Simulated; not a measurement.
## Run report: BNH$_{4}$OF$_{2}$, geometry relaxation

BNH$_{4}$OF$_{2}$, computed with RKS PBE-D4/def2-SVPD.

The input holds or restrains some coordinates. It belongs to a series of runs on one base structure; here: pulled along the bonds that form and break, towards end A. Figures and captions count atoms from 1; the log counts them from 0 in places.

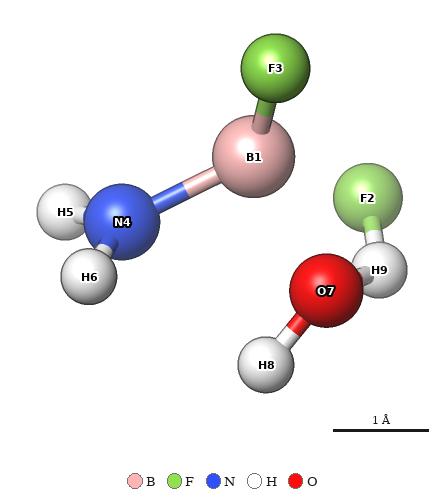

Fig. 1: The structure as given in the input (ball-and-stick view, seen at a tilt; atoms are numbered from 1 in the order of the input). Bond lengths as drawn: B–F 1.32 Å, B–N 1.55 Å, F–H 1.04 Å, H–N 1.06 Å and H–O 1.01 to 1.13 Å.

Input
```yaml
crystal:
  periodic: [false, false, false]
  atoms:
    - { symbol: B, position_ang: [0.0, 0.0, 0.0] }
    - { symbol: F, position_ang: [0.0, 0.0, 1.67] }
    - { symbol: F, position_ang: [1.1431, 0.0, -0.66] }
    - { symbol: "N", position_ang: [-1.3423, 0.0, -0.775] }
    - { symbol: H, position_ang: [-2.0112, -0.8164, -0.6764] }
    - { symbol: H, position_ang: [-1.5914, 0.8164, -1.4036] }
    - { symbol: O, position_ang: [-0.2139, 1.6086, 0.5392] }
    - { symbol: H, position_ang: [-1.1525, 1.9139, 0.3252] }
    - { symbol: H, position_ang: [-0.1354, 1.0186, 1.5024] }
basis:
  gaussian: { orbitals: def2-SVPD }
hamiltonian:
  xc: pbe
  dispersion: d4
relax:
  f_tol: 0.15
  max_steps: 25
  restrain:
    - { distance: [0, 6], at: 2.61, k: 30.0 }
    - { distance: [8, 1], at: 2.12, k: 30.0 }
    - { distance: [0, 1], at: 1.32, k: 30.0 }
    - { distance: [8, 6], at: 1.01, k: 30.0 }
```

Machine: 4 threads of Arm Neoverse V1, 24 GiB of memory available, shared host.

Command:
```bash
dft run input.yaml --threads 4 --pin off --max-ram 5120MiB --backend cpu --events-out ev --progress --plain --runs-dir out
```

Log
```
The last accepted step is kept in [file] (removed where the run ends without a failure and the disk answers)
Engine: dft, aarch64-unknown-linux-gnu
Functional definition: PBE
  parameter kappa = 0.804
  parameter beta = 0.06672455060314922
  exchange = pbe_x(kappa = kappa, mu = beta*pi^2/3)
  correlation = pbe_c(beta = beta)
1145 factors; their error is unknown
mean field evaluation 1: about -9684.4986 eV, gradient 8.3e1 eV
mean field evaluation 2: about -9615.1342 eV, gradient 1.8e2 eV
mean field evaluation 4: about -9696.4138 eV, gradient 1.7e1 eV
mean field evaluation 8: about -9696.8990 eV, gradient 1.3e-1 eV
mean field evaluation 16: about -9696.8493 eV, gradient 2.1e-3 eV
mean field -9696.84927230 eV, -356.3526379966 hartree, gradient 4.4e-5 eV, S^2 0.000000; 0 other end points of the search recorded, 0 dependent functions left out
the calculation of the forces begins
reference -9696.84931633 eV, -356.3526396147 hartree; 21, 21 occupied and 120, 120 virtual orbitals, 1145 factors
relax step   1: F+E_penalty+E_count = -9696.97449503 eV  Δ(F+E_penalty+E_count) = +0.000e0 eV  max|allowed force component| = 7.145e0 eV/Å  E_restraint = 31.67098631 eV  max|allowed force component, restraints' pulls added| = 3.881e1 eV/Å  Δτ_max = 0.0000 Å  (30 SCF iters, accepted)
  distance B 0 - O 6 = 1.7100 Å
  distance H 8 - F 1 = 1.0411 Å
  distance B 0 - F 1 = 1.6700 Å
  distance H 8 - O 6 = 1.1323 Å
these checks for a lower state are left out or cut short: starts, cluster_reference, orbital_swaps, neighbouring_geometries, increment
1145 factors; their error is unknown
mean field -9698.08153763 eV, -356.3979229122 hartree, gradient 1.7e-5 eV, S^2 0.000000; 0 other end points of the search recorded, 0 dependent functions left out
[... from here on the field's lines of each further geometry are left out, up to the last ...]
relax step   2: F+E_penalty+E_count = -9698.20764314 eV  Δ(F+E_penalty+E_count) = -1.233e0 eV  max|allowed force component| = 3.402e0 eV/Å  E_restraint = 15.72063280 eV  max|allowed force component, restraints' pulls added| = 2.589e1 eV/Å  Δτ_max = 0.1947 Å  (35 SCF iters, accepted)
relax step   3: F+E_penalty+E_count = -9698.92431085 eV  Δ(F+E_penalty+E_count) = -7.167e-1 eV  max|allowed force component| = 2.852e0 eV/Å  E_restraint = 4.90836022 eV  max|allowed force component, restraints' pulls added| = 1.331e1 eV/Å  Δτ_max = 0.1949 Å  (35 SCF iters, accepted)
relax step   4: F+E_penalty+E_count = -9699.43789470 eV  Δ(F+E_penalty+E_count) = -5.136e-1 eV  max|allowed force component| = 2.605e0 eV/Å  E_restraint = 0.50887656 eV  max|allowed force component, restraints' pulls added| = 4.882e0 eV/Å  Δτ_max = 0.1949 Å  (35 SCF iters, accepted)
relax step   5: F+E_penalty+E_count = -9699.89697080 eV  Δ(F+E_penalty+E_count) = -4.591e-1 eV  max|allowed force component| = 1.723e0 eV/Å  E_restraint = 0.02041738 eV  max|allowed force component, restraints' pulls added| = 1.471e0 eV/Å  Δτ_max = 0.1942 Å  (35 SCF iters, accepted)
relax step   6: F+E_penalty+E_count = -9700.10419217 eV  Δ(F+E_penalty+E_count) = -2.072e-1 eV  max|allowed force component| = 1.336e0 eV/Å  E_restraint = 0.01724814 eV  max|allowed force component, restraints' pulls added| = 9.099e-1 eV/Å  Δτ_max = 0.2000 Å  (35 SCF iters, accepted)
relax step   7: F+E_penalty+E_count = -9700.23198188 eV  Δ(F+E_penalty+E_count) = -1.278e-1 eV  max|allowed force component| = 8.037e-1 eV/Å  E_restraint = 0.01568719 eV  max|allowed force component, restraints' pulls added| = 5.251e-1 eV/Å  Δτ_max = 0.1949 Å  (28 SCF iters, accepted)
relax step   8: F+E_penalty+E_count = -9700.29931427 eV  Δ(F+E_penalty+E_count) = -6.733e-2 eV  max|allowed force component| = 7.563e-1 eV/Å  E_restraint = 0.01413077 eV  max|allowed force component, restraints' pulls added| = 2.743e-1 eV/Å  Δτ_max = 0.2000 Å  (36 SCF iters, accepted)
relax step   9: F+E_penalty+E_count = -9700.32715686 eV  Δ(F+E_penalty+E_count) = -2.784e-2 eV  max|allowed force component| = 6.484e-1 eV/Å  E_restraint = 0.01551708 eV  max|allowed force component, restraints' pulls added| = 1.309e-1 eV/Å  Δτ_max = 0.1999 Å  (28 SCF iters, accepted)
relax step  10: F+E_penalty+E_count = -9700.32232387 eV  Δ(F+E_penalty+E_count) = +4.833e-3 eV  max|allowed force component| = 1.041e0 eV/Å  E_restraint = 0.01506688 eV  max|allowed force component, restraints' pulls added| = 1.041e0 eV/Å  Δτ_max = 0.1934 Å  (28 SCF iters, rejected (line search))
relax step  11: F+E_penalty+E_count = -9700.33169868 eV  Δ(F+E_penalty+E_count) = -4.542e-3 eV  max|allowed force component| = 7.734e-1 eV/Å  E_restraint = 0.01500357 eV  max|allowed force component, restraints' pulls added| = 9.473e-2 eV/Å  Δτ_max = 0.0930 Å  (29 SCF iters, accepted)
relax step  12: F+E_penalty+E_count = -9700.33446130 eV  Δ(F+E_penalty+E_count) = -2.763e-3 eV  max|allowed force component| = 7.653e-1 eV/Å  E_restraint = 0.01467512 eV  max|allowed force component, restraints' pulls added| = 3.424e-1 eV/Å  Δτ_max = 0.0975 Å  (30 SCF iters, accepted)
relax step  13: F+E_penalty+E_count = -9700.33476599 eV  Δ(F+E_penalty+E_count) = -3.047e-4 eV  max|allowed force component| = 7.385e-1 eV/Å  E_restraint = 0.01510661 eV  max|allowed force component, restraints' pulls added| = 1.851e-1 eV/Å  Δτ_max = 0.1387 Å  (28 SCF iters, rejected (line search))
the calculation of the forces begins
reference -9700.21914320 eV, -356.4764784678 hartree; 21, 21 occupied and 120, 120 virtual orbitals, 1145 factors
relax step  14: F+E_penalty+E_count = -9700.33888286 eV  Δ(F+E_penalty+E_count) = -4.422e-3 eV  max|allowed force component| = 7.387e-1 eV/Å  E_restraint = 0.01544083 eV  max|allowed force component, restraints' pulls added| = 4.870e-2 eV/Å  Δτ_max = 0.0673 Å  (29 SCF iters, accepted)
  distance B 0 - O 6 = 2.6122 Å
  distance H 8 - F 1 = 2.1239 Å
  distance B 0 - F 1 = 1.3430 Å
  distance H 8 - O 6 = 0.9881 Å
1145 factors; their error is unknown
mean field evaluation 128: about -9700.2649 eV, gradient 4.9e-2 eV
```

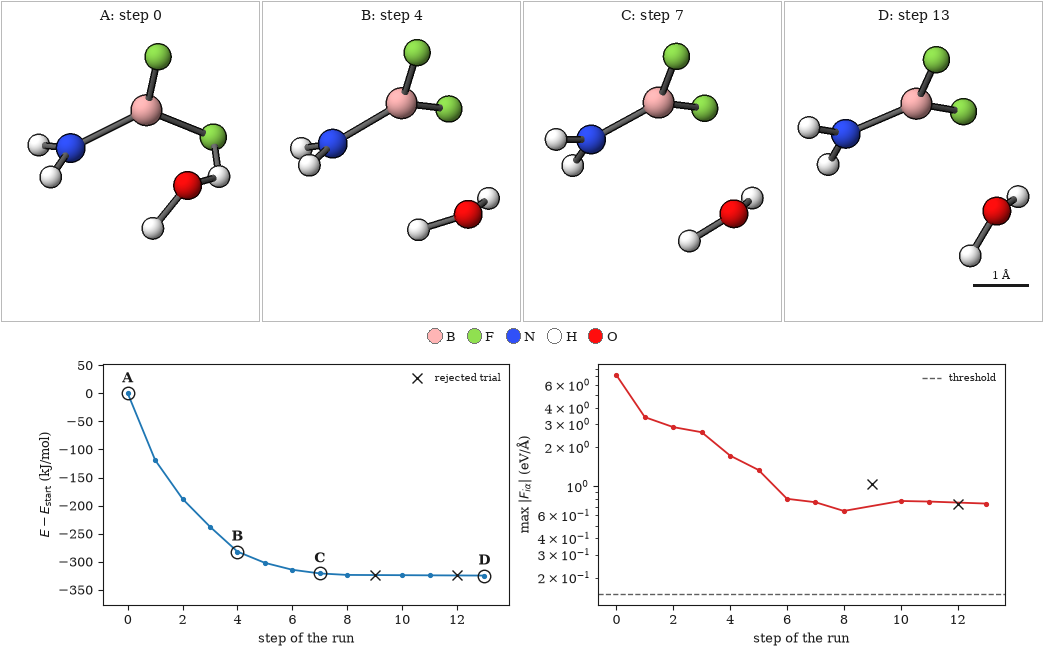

Fig. 2: Frames of the restrained relaxation (ball-and-stick view, seen at a tilt) above the curves, on which the letters mark them (the first geometry is step 0 here and step 1 in the log).

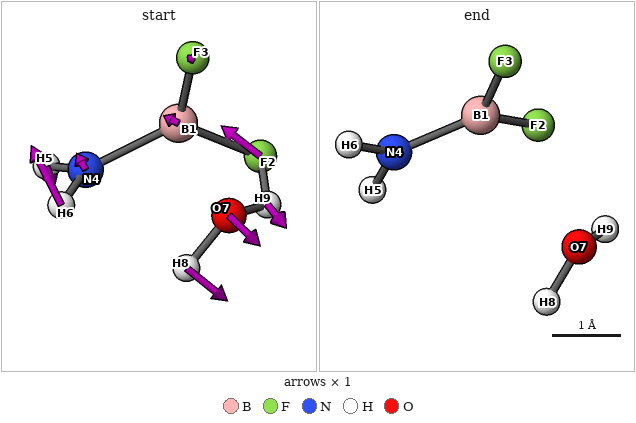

Fig. 3: Before (left) and after (right) the restrained relaxation, at one scale (ball-and-stick view, seen at a tilt). The pink arrows give the displacements, at true length. Over 13 geometry steps the energy falls by 324.6 kJ/mol. Largest force component: 7.1 eV/Å at the start, 0.74 eV/Å at the end. The line search rejected the trial steps at points 9, 12 (counted from 0) and went back. The atom that moves furthest after the best rigid fit is H6 (1.03 Å). Largest moves by element: H 1.03 Å, F 0.76 Å, O 0.68 Å, N 0.31 Å, B 0.28 Å. Among the contacts that change: F2–H9 1.041 → 2.124 Å, B1–F2 1.670 → 1.343 Å, O7–H9 1.132 → 0.988 Å, B1–N4 1.550 → 1.406 Å. Bonds break: F2–H9 (1.04 → 2.12 Å). Among the angles that change: H8–O7–H9 113.7° → 104.2°, H5–N4–H6 120.0° → 114.9°, B1–N4–H5 120.0° → 122.9°. (Atoms are counted from 1 in the order of the input.)

```
mean field -9700.21909632 eV, -356.4764767450 hartree, gradient 1.1e-5 eV, S^2 0.000000; 1 other end points of the search recorded, 0 dependent functions left out
the calculation of the forces begins
reference -9700.21914320 eV, -356.4764784678 hartree; 21, 21 occupied and 120, 120 virtual orbitals, 1145 factors
Total energy: -9700.33892974 eV, -356.4808805421 hartree
Atom 0 at    -0.087550    -0.207297    -0.139506 Å, force    -0.049852     0.112657    -0.738728 eV/Å
Atom 1 at    -0.079292    -0.517096     1.167269 Å, force     0.006384    -0.287165     0.655090 eV/Å
Atom 2 at     1.094404     0.057469    -0.726465 Å, force     0.010991    -0.006231     0.000741 eV/Å
Atom 3 at    -1.270992    -0.302629    -0.892908 Å, force     0.016326     0.007262     0.011155 eV/Å
Atom 4 at    -2.165707    -0.559302    -0.486092 Å, force     0.012668    -0.008449    -0.002580 eV/Å
Atom 5 at    -1.296769    -0.092908    -1.886753 Å, force     0.006084    -0.013485     0.007764 eV/Å
Atom 6 at    -0.210504     2.180014     0.913658 Å, force     0.054672    -0.342559     0.512999 eV/Å
Atom 7 at    -1.147533     2.436877     0.904416 Å, force    -0.024843     0.025832     0.001639 eV/Å
Atom 8 at    -0.139658     1.545971     1.668182 Å, force    -0.032429     0.512138    -0.448081 eV/Å
Dipole moment:    -0.744521    -0.051805    -0.051931 e Å
```

Trajectory as extended XYZ (Å, eV, eV/Å), 14 frames, from step=1 to step=14
```
9
Properties=species:S:1:pos:R:3:forces:R:3 step=1 energy=-9696.97450
B     0.0000    0.0000    0.0000   -3.7677   5.0724  -0.8914
F     0.0000    0.0000    1.6700    1.2138  -7.1452   1.2740
F     1.1431    0.0000   -0.6600    1.0159  -1.2713   0.5561
N    -1.3423    0.0000   -0.7750    0.1172  -2.4270   0.9237
H    -2.0112   -0.8164   -0.6764    0.7941   1.5093  -0.6867
H    -1.5914    0.8164   -1.4036    0.4125  -1.6210   0.9386
O    -0.2139    1.6086    0.5392   -0.6946   3.3496  -2.0234
H    -1.1525    1.9139    0.3252    1.5840  -0.6151   0.4452
H    -0.1354    1.0186    1.5024   -0.6753   3.1485  -0.5360
9
Properties=species:S:1:pos:R:3:forces:R:3 step=2 energy=-9698.20764
B    -0.0080   -0.0940    0.0128   -2.4966   3.4016  -0.0104
F     0.0277   -0.1797    1.6004    0.3207  -2.5122  -2.0670
F     1.1468   -0.0236   -0.6463    0.2609  -0.8814   0.6723
N    -1.3366   -0.0262   -0.7635    0.9934  -1.1331   1.0616
H    -2.0105   -0.8084   -0.6854    0.2275   0.8336  -0.3310
H    -1.5814    0.7931   -1.3874    0.5329  -1.6189   0.7740
O    -0.2231    1.7913    0.5923    0.3861  -0.0296   0.9063
H    -1.1604    1.9272    0.3261    0.4491  -0.1664   0.6500
H    -0.1580    1.1615    1.4727   -0.6740   2.1064  -1.6558
9
Properties=species:S:1:pos:R:3:forces:R:3 step=3 energy=-9698.92431
B    -0.0125   -0.2198    0.0293   -1.5580   2.8517  -0.1297
F     0.0468   -0.3442    1.4976   -0.0678  -1.3908  -2.6334
F     1.1440   -0.0318   -0.6357   -0.2265  -0.8072   0.7150
N    -1.3238   -0.0380   -0.7473    1.1582  -0.8905   1.1172
H    -2.0091   -0.7990   -0.6867   -0.1172   0.5491  -0.1323
H    -1.5707    0.7734   -1.3788    0.7643  -1.5678   0.6822
O    -0.2276    1.9299    0.6485   -0.0695   0.2599   0.4807
H    -1.1609    1.9261    0.3353    0.4965  -0.0607   0.6141
H    -0.1898    1.3445    1.4597   -0.3800   1.0562  -0.7138
9
Properties=species:S:1:pos:R:3:forces:R:3 step=4 energy=-9699.43789
B    -0.0188   -0.2989    0.0282   -1.1814   2.6054  -1.7645
F     0.0514   -0.4905    1.3690   -0.1938  -1.0596  -0.4333
F     1.1357   -0.0515   -0.6230   -0.0797  -0.5881   0.3620
N    -1.3059   -0.0579   -0.7265    0.8591  -0.7281   0.9155
H    -2.0144   -0.7912   -0.6802   -0.2462   0.3473   0.0453
H    -1.5458    0.7352   -1.3691    0.8236  -1.2809   0.4624
O    -0.2399    2.0703    0.6944   -0.5789   0.2658  -0.1144
H    -1.1540    1.9266    0.3449    0.6520   0.1324   0.4540
H    -0.2118    1.4991    1.4841   -0.0546   0.3059   0.0730
9
Properties=species:S:1:pos:R:3:forces:R:3 step=5 energy=-9699.89697
B    -0.0353   -0.2189   -0.0169   -0.5916   0.2991  -1.7229
F     0.0124   -0.5668    1.2714   -0.1142  -0.4881   0.5353
F     1.1463   -0.1141   -0.6567   -0.1656   0.2382   0.1961
N    -1.2993   -0.1008   -0.7391    0.5003   0.0908   0.4586
H    -2.0448   -0.7892   -0.6117    0.0086   0.3924   0.1996
H    -1.4917    0.6056   -1.4644    0.4015  -0.7425   0.0904
O    -0.2698    2.2252    0.8075   -0.5264  -1.0664   0.4793
H    -1.1252    1.9496    0.3914    0.4886   0.3253   0.3178
H    -0.1962    1.5506    1.5403   -0.0010   0.9511  -0.5542
9
Properties=species:S:1:pos:R:3:forces:R:3 step=6 energy=-9700.10419
B    -0.0276   -0.2253   -0.0463   -0.2521   0.3324  -1.3365
F     0.0159   -0.6025    1.2375   -0.0925  -0.4570   0.5015
F     1.1585   -0.0577   -0.6695   -0.3024   0.1295   0.1345
N    -1.2807   -0.1034   -0.7427    0.4801  -0.0050   0.2904
H    -2.0901   -0.6576   -0.4682   -0.0504   0.2587   0.0827
H    -1.4167    0.4903   -1.5664    0.2102  -0.5297   0.0600
O    -0.2868    2.2060    0.8345   -0.3996  -0.7943   0.4766
H    -1.1471    1.9878    0.4053    0.4251   0.1973   0.2554
H    -0.2291    1.5036    1.5375   -0.0185   0.8681  -0.4646
9
Properties=species:S:1:pos:R:3:forces:R:3 step=7 energy=-9700.23198
B    -0.0439   -0.2109   -0.0789    0.4012   0.1980  -0.8037
F    -0.0129   -0.5971    1.2049   -0.0137  -0.4016   0.5670
F     1.1437    0.0090   -0.6843   -0.2931   0.0283   0.0811
N    -1.2706   -0.1297   -0.7675   -0.5251  -0.1402   0.0702
H    -2.1223   -0.5669   -0.3818    0.4431   0.4389  -0.3094
H    -1.3647    0.3362   -1.6739    0.0050  -0.4047   0.1673
O    -0.2827    2.2061    0.8913   -0.1901  -0.4986   0.3740
H    -1.1279    2.0030    0.4404    0.1989   0.1281   0.1454
H    -0.2223    1.4913    1.5715   -0.0262   0.6520  -0.2919
9
Properties=species:S:1:pos:R:3:forces:R:3 step=8 energy=-9700.29931
B    -0.0430   -0.2058   -0.1050   -0.0183   0.1595  -0.7562
F    -0.0239   -0.5627    1.1878    0.0587  -0.3517   0.6459
F     1.1330   -0.0033   -0.7232    0.0014   0.0463   0.0257
N    -1.2648   -0.1624   -0.8036   -0.2428  -0.0886   0.0216
H    -2.1332   -0.5107   -0.3923    0.1789   0.1553  -0.1376
H    -1.3343    0.1615   -1.7664    0.0067  -0.1546   0.0572
O    -0.2537    2.1903    0.9095   -0.2151  -0.4437   0.4577
H    -1.1753    2.1223    0.5862    0.2743   0.0495   0.1115
H    -0.2085    1.5118    1.6287   -0.0438   0.6281  -0.4257
9
Properties=species:S:1:pos:R:3:forces:R:3 step=9 energy=-9700.32716
B    -0.0603   -0.2028   -0.1255    0.1137   0.1428  -0.6484
F    -0.0165   -0.5394    1.1746    0.0024  -0.2912   0.5686
F     1.1089    0.0238   -0.7557   -0.0457  -0.0038   0.0499
N    -1.2724   -0.2152   -0.8357    0.0005  -0.0461   0.0244
H    -2.1563   -0.5010   -0.4279   -0.0386  -0.0070   0.0249
H    -1.3047    0.0014   -1.8256   -0.0352  -0.0018  -0.1083
O    -0.2193    2.1778    0.9407   -0.0501  -0.3760   0.4923
H    -1.1577    2.2830    0.7039    0.0560   0.0121   0.0366
H    -0.2253    1.5135    1.6731   -0.0031   0.5710  -0.4400
9
Properties=species:S:1:pos:R:3:forces:R:3 step=10 energy=-9700.32232 accepted=F
B    -0.0784   -0.2030   -0.1389   -0.0815   0.1210  -0.7358
F    -0.0471   -0.5171    1.1671   -0.0037  -0.2927   0.5876
F     1.0949    0.0428   -0.7539   -0.0287  -0.0063   0.0377
N    -1.2781   -0.2709   -0.8748    0.1600  -0.0049  -0.0391
H    -2.1686   -0.5488   -0.4758   -0.0224  -0.0084   0.0401
H    -1.2939   -0.0919   -1.8762   -0.0215  -0.0060   0.0555
O    -0.1921    2.1744    0.9377   -1.0410  -0.1102   0.4441
H    -1.1525    2.4185    0.8417    1.0176  -0.2335   0.0980
H    -0.1878    1.5370    1.6949    0.0212   0.5411  -0.4880
9
Properties=species:S:1:pos:R:3:forces:R:3 step=11 energy=-9700.33170
B    -0.0821   -0.1862   -0.1331   -0.0636   0.0284  -0.7734
F    -0.0586   -0.5134    1.1687   -0.0033  -0.2919   0.6496
F     1.0943    0.0561   -0.7409   -0.0208   0.0278   0.0118
N    -1.2813   -0.2598   -0.8709    0.0947   0.0379   0.0420
H    -2.1665   -0.5538   -0.4673    0.0304   0.0169  -0.0004
H    -1.3080   -0.0628   -1.8679   -0.0120  -0.0155   0.0217
O    -0.1892    2.1874    0.9519    0.0207  -0.4055   0.5219
H    -1.1342    2.3312    0.7798   -0.0615   0.0549  -0.0010
H    -0.1781    1.5423    1.7015    0.0153   0.5471  -0.4721
9
Properties=species:S:1:pos:R:3:forces:R:3 step=12 energy=-9700.33446
B    -0.0838   -0.2028   -0.1364   -0.1372   0.1797  -0.7653
F    -0.0732   -0.5178    1.1687    0.0207  -0.3144   0.6483
F     1.0948    0.0616   -0.7299    0.0007  -0.0366   0.0052
N    -1.2775   -0.2750   -0.8816    0.0915  -0.0284  -0.0166
H    -2.1670   -0.5572   -0.4789    0.0368   0.0078  -0.0068
H    -1.2999   -0.0854   -1.8811   -0.0035  -0.0111   0.0694
O    -0.1966    2.1814    0.9251   -0.3167  -0.3102   0.5395
H    -1.1501    2.3916    0.8546    0.3129  -0.0358   0.0170
H    -0.1503    1.5447    1.6812   -0.0053   0.5489  -0.4907
9
Properties=species:S:1:pos:R:3:forces:R:3 step=13 energy=-9700.33477 accepted=F
B    -0.0915   -0.2111   -0.1416    0.0573  -0.0669  -0.7385
F    -0.0851   -0.5157    1.1664   -0.0281  -0.2303   0.6842
F     1.0960    0.0436   -0.7209    0.0480   0.0730  -0.0148
N    -1.2584   -0.3497   -0.9097   -0.1774   0.1274   0.0092
H    -2.1658   -0.5432   -0.4929    0.0564  -0.0321  -0.0237
H    -1.2931   -0.0930   -1.8930    0.0405  -0.0485   0.0240
O    -0.2347    2.1803    0.8978    0.1045  -0.3363   0.4814
H    -1.1584    2.4771    0.9635    0.0248  -0.0257   0.0434
H    -0.1126    1.5528    1.6521   -0.1260   0.5394  -0.4653
9
Properties=species:S:1:pos:R:3:forces:R:3 step=14 energy=-9700.33888
B    -0.0876   -0.2073   -0.1395   -0.0499   0.1127  -0.7387
F    -0.0793   -0.5171    1.1673    0.0064  -0.2872   0.6551
F     1.0944    0.0575   -0.7265    0.0110  -0.0062   0.0007
N    -1.2710   -0.3026   -0.8929    0.0163   0.0073   0.0112
H    -2.1657   -0.5593   -0.4861    0.0127  -0.0084  -0.0026
H    -1.2968   -0.0929   -1.8868    0.0061  -0.0135   0.0078
O    -0.2105    2.1800    0.9137    0.0547  -0.3426   0.5130
H    -1.1475    2.4369    0.9044   -0.0248   0.0258   0.0016
H    -0.1397    1.5460    1.6682   -0.0324   0.5121  -0.4481
```

Key numbers

- outcome: converged under the restraints of the input
- total energy: −9700.3389 eV
- mean-field energy: −9700.2191 eV
- largest force (length of the vector) at the end, held atoms and coordinates included: 0.749 eV/Å
- wall time: 20 s (CPU time 74 s)
- peak memory: 0.17 GiB
